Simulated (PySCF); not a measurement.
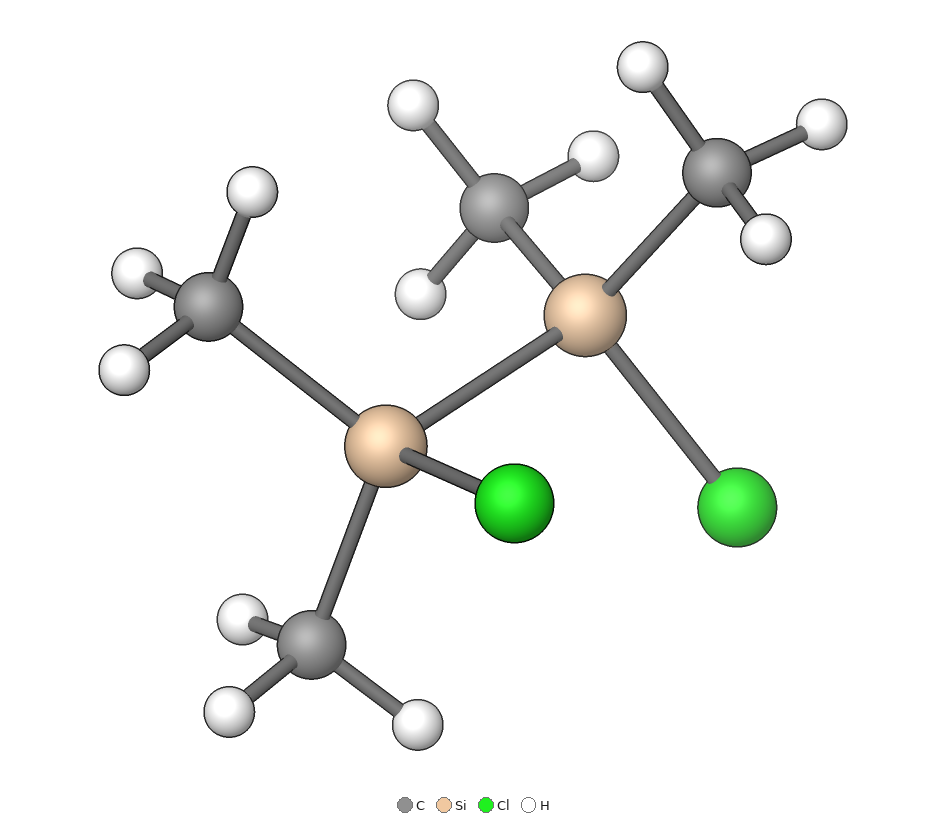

The picture shows a molecular structure as a ball-and-stick model.

Computed geometry: PBE0-D3(BJ)/def2-SVP optimisation. No frequency run is at hand to confirm it as a minimum.

Question: What is the molecular formula?

Answer: C₄H₁₂Cl₂Si₂, 20 atoms: 4 carbon, 12 hydrogen, 2 chlorine and 2 silicon.

Question: Give a SMILES string for it.

Answer: C[Si](C)(Cl)[Si](C)(C)Cl

Run time: the PBE0-D3(BJ)/def2-SVP geometry optimisation behind this (20 atoms in its input) needed 2.4 min of wall time on one thread (processor not recorded).
